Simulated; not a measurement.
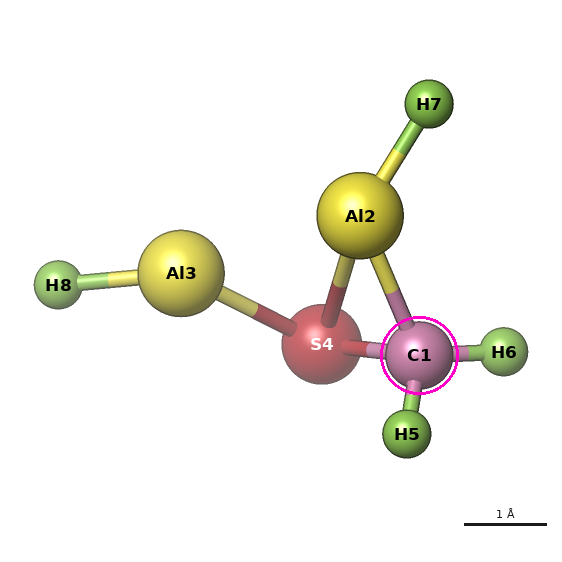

Orthographic view. Distant atoms are faded towards the background colour. The computed structure is the end point of a PBE-D4/def2-SVP optimisation. No frequency run is at hand to confirm it as a minimum.

Name the neighbours of the circled atom.

The circled atom is C1; it is bonded to Al2, S4, H5, H6.

What is the shortest path along bonds from the circled atom to H8?

C1–S4–Al3–H8, 3 bonds; through space the two are 4.55 Å apart.

Which atom is farthest from the viewer?

S4, 1.3 Å behind the mean position.

Cost: the calculation behind this (8 atoms in its input) took 33 s (wall time) on 2 threads of Intel Xeon Platinum 8259CL. The host was shared, so the time is rough. The program was a development build.
